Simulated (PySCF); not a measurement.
# C₁₀H₂₂S₃: NMR shielding calculation

The run: NMR shielding calculation of C₁₀H₂₂S₃. Method and program: GIAO PBE0/6-31G* NMR shielding, non-relativistic, gas phase (PySCF 2.14.0).

The geometry comes from this level: GFN2-xTB. Figures and captions count atoms from 1; the log counts them from 0 in places.

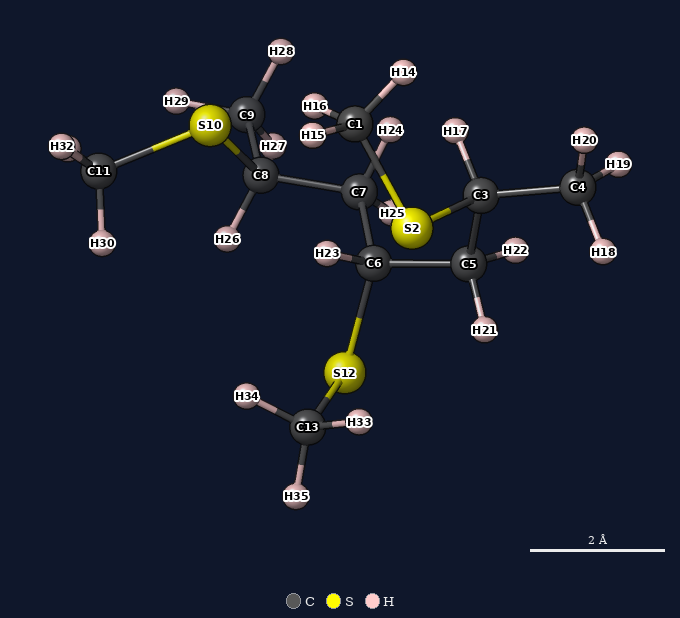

**Figure 1.** The structure as given in the input (ball-and-stick view, seen at a tilt; atoms are numbered from 1 in the order of the input). Bond lengths as drawn: C–C 1.52 to 1.53 Å, C–H 1.08 to 1.09 Å and C–S 1.81 to 1.85 Å.

Summary

```csv
quantity,value
outcome,converged
total energy,−1587.923273 hartree
HOMO,−5.86 eV
LUMO,0.99 eV
dipole moment,1.45 D
"isotropic shielding, C",149.1 to 178.1 ppm
"isotropic shielding, S",558.3 to 564.5 ppm
"isotropic shielding, H",28.2 to 31.2 ppm
hardware,"1 CPU thread, shared host"
wall time,96 s
peak memory,1.6 GiB
```

Input file
```
{"job": {"xc": "PBE0", "basis": "6-31G*", "kind": "nmr", "pop": true}, "charge": 0, "multiplicity": 1}
C     -2.386267    -1.259034     1.790423
S     -2.793976    -0.434954     0.227360
C     -1.721459    -1.389577    -0.935399
C     -2.578258    -2.313992    -1.784015
C     -0.918627    -0.409925    -1.787517
C      0.068487     0.393007    -0.945942
C      1.377085    -0.352036    -0.709622
C      2.203371     0.273238     0.407986
C      3.591382    -0.335837     0.502361
S      1.305607     0.048349     2.003245
C      1.827283     1.554232     2.864946
S      0.433962     2.010914    -1.740736
C     -0.954676     2.966249    -1.070097
H     -2.641706    -2.312819     1.723016
H     -2.987383    -0.781718     2.557256
H     -1.329613    -1.124845     2.008330
H     -1.052525    -1.970900    -0.297528
H     -3.257761    -1.732487    -2.402857
H     -1.949749    -2.923498    -2.431014
H     -3.168970    -2.973489    -1.152166
H     -1.617758     0.266881    -2.283488
H     -0.378034    -0.955316    -2.564986
H     -0.393965     0.643665     0.012601
H      1.162818    -1.392639    -0.453354
H      1.964319    -0.343699    -1.631384
H      2.267535     1.352740     0.249651
H      4.145475    -0.144962    -0.414700
H      3.521197    -1.411075     0.653432
H      4.146498     0.092590     1.334203
H      1.502241     2.424819     2.301431
H      2.907258     1.554976     2.982217
H      1.348835     1.540728     3.838648
H     -1.887580     2.452061    -1.282648
H     -0.827484     3.086697     0.002520
H     -0.938991     3.934211    -1.559605
```

The first line tells a small driver script what to run in PySCF; the rest is the geometry in Å.

Run as:
```bash
OMP_NUM_THREADS=1 python <driver script> task.json out
```

The program's output
```
coarse grid: 29376 points
cycle   1  E = -1587.9957686383  dE =  1.136e+00  |g| = 4.889e-01  |ddm| = 5.294e+00
cycle   2  E = -1588.0115403597  dE = -1.577e-02  |g| = 4.539e-01  |ddm| = 1.102e+00
cycle   3  E = -1588.0664029605  dE = -5.486e-02  |g| = 4.175e-02  |ddm| = 4.786e-01
cycle   4  E = -1588.0667827461  dE = -3.798e-04  |g| = 2.136e-02  |ddm| = 9.726e-02
cycle   5  E = -1588.0669152085  dE = -1.325e-04  |g| = 5.811e-03  |ddm| = 3.647e-02
cycle   6  E = -1588.0669231025  dE = -7.894e-06  |g| = 1.593e-03  |ddm| = 6.946e-03
final grid: 265504 points
cycle   7  E = -1587.9232087603  dE = -6.385e-05  |g| = 1.544e-02  |ddm| = 4.795e-02
cycle   8  E = -1587.9231795209  dE =  2.924e-05  |g| = 1.871e-02  |ddm| = 3.426e-02
cycle   9  E = -1587.9232731803  dE = -9.366e-05  |g| = 1.034e-03  |ddm| = 1.990e-02
cycle  10  E = -1587.9232734538  dE = -2.735e-07  |g| = 3.205e-04  |ddm| = 1.805e-03
cycle  11  E = -1587.9232734783  dE = -2.449e-08  |g| = 9.041e-05  |ddm| = 3.975e-04
cycle  12  E = -1587.9232734803  dE = -1.983e-09  |g| = 3.245e-05  |ddm| = 1.407e-04
cycle  13  E = -1587.9232734806  dE = -2.869e-10  |g| = 5.389e-06  |ddm| = 4.632e-05
```

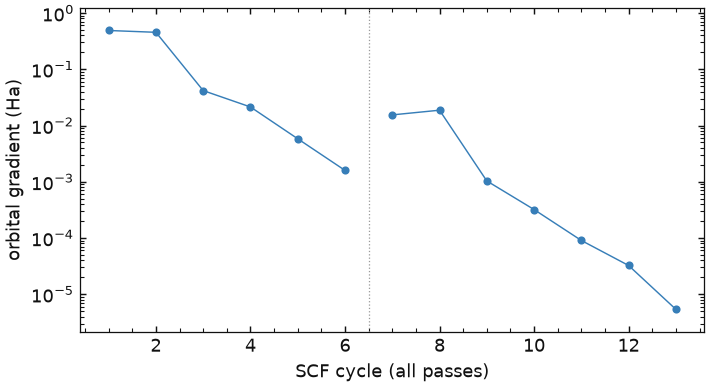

**Figure 2.** Convergence of the self-consistent field: orbital gradient against the SCF cycle. The dotted line marks the change from a coarse to the final integration grid. The first 6 cycles use a coarse grid, the final grid takes over at cycle 7, and the field converges after 13 cycles in all.

```
converged SCF energy = -1587.9232734806

GIAO shielding tensors (ppm)
atom      isotropic    diamagn.    paramagn.     s11        s22        s33       span
  0 C      176.116     254.150     -78.033    157.638    176.462    194.249     36.611
  1 S      558.555    1057.645    -499.090    426.810    455.832    793.023    366.213
  2 C      149.503     249.144     -99.640    133.845    141.638    173.028     39.183
  3 C      171.199     247.255     -76.056    149.579    170.175    193.842     44.263
  4 C      150.342     246.911     -96.569    128.150    150.001    172.877     44.727
  5 C      149.353     249.373    -100.019    132.425    149.487    166.148     33.722
  6 C      155.401     248.456     -93.055    135.484    156.819    173.901     38.417
  7 C      149.113     247.321     -98.207    130.667    145.680    170.993     40.326
  8 C      172.530     248.318     -75.788    152.036    171.636    193.918     41.882
  9 S      564.527    1059.272    -494.745    454.788    464.014    774.779    319.992
 10 C      177.266     253.479     -76.213    158.782    176.603    196.412     37.630
 11 S      558.320    1057.930    -499.610    415.122    483.658    776.179    361.058
 12 C      178.141     253.574     -75.432    161.031    180.098    193.296     32.265
 13 H       30.281      31.086      -0.805     24.681     28.576     37.586     12.905
 14 H       30.789      30.942      -0.153     26.331     26.993     39.044     12.714
 15 H       29.466      32.400      -2.933     21.580     30.024     36.795     15.216
 16 H       30.166      34.637      -4.471     27.702     30.183     32.613      4.911
 17 H       31.080      30.089       0.991     27.409     28.975     36.856      9.447
 18 H       31.217      29.877       1.340     25.805     29.205     38.642     12.837
 19 H       30.665      29.925       0.740     25.424     29.378     37.191     11.767
 20 H       30.614      33.737      -3.123     25.554     32.512     33.775      8.222
 21 H       30.521      33.431      -2.910     25.736     31.352     34.476      8.740
 22 H       28.165      32.937      -4.772     23.410     29.110     31.974      8.564
 23 H       30.857      34.113      -3.256     26.340     32.545     33.685      7.346
 24 H       30.832      33.804      -2.973     25.667     31.312     35.517      9.850
 25 H       28.965      33.441      -4.476     25.152     29.129     32.614      7.462
 26 H       31.199      30.078       1.121     25.797     29.137     38.663     12.865
 27 H       31.125      30.283       0.842     27.480     29.146     36.748      9.267
 28 H       30.766      30.529       0.237     25.245     29.919     37.134     11.888
 29 H       30.241      31.971      -1.730     23.895     30.327     36.500     12.606
 30 H       30.156      30.436      -0.280     24.263     28.584     37.621     13.358
 31 H       30.603      30.718      -0.114     25.584     27.319     38.907     13.323
 32 H       30.064      31.752      -1.688     24.486     30.277     35.429     10.943
 33 H       30.116      32.043      -1.927     24.946     29.439     35.963     11.017
 34 H       30.766      30.227       0.539     25.559     27.010     39.730     14.171
```

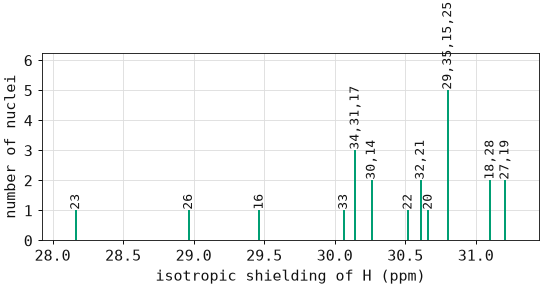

**Figure 3.** Isotropic shieldings of the hydrogen nuclei in this fixed geometry, labelled by atom number; shielding grows to the right, so chemical shift grows to the left. The least shielded is H23 (28.2 ppm), the most shielded H19 (31.2 ppm).

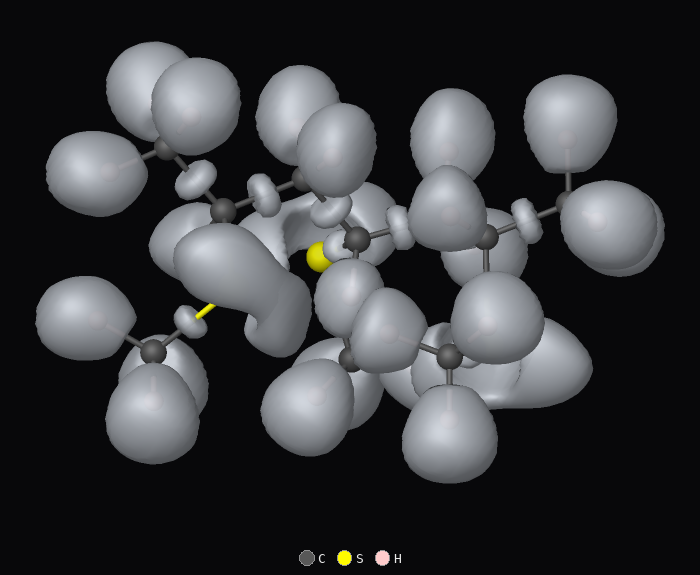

**Figure 4.** Isosurface of the ELF at 0.85 (grey), seen from the side. Core shells and regions of very low density are left out. Along the contacts the grid gives the following. C–S (1.81 Å): the ELF peaks at about 0.90 between the atoms (a shared electron pair).

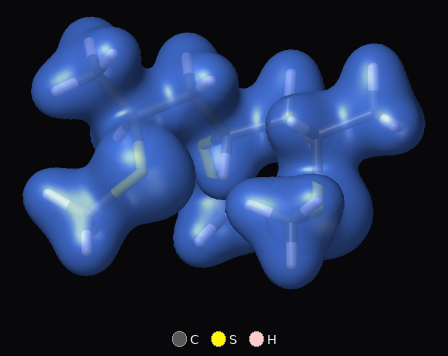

**Figure 5.** Isosurface of the electron density at 0.2 e/Å³ (blue), seen from the side. At this value the surface is in one piece. On the grid the lowest density along these lines, outside the cores, is 1.7 e/Å³ (C–C, 1.52 Å), 1.2 e/Å³ (C–S, 1.81 Å) and 1.9 e/Å³ (C–H, 1.08 Å).

Hardware used: one thread of Arm Neoverse V2. The machine was shared with other jobs.
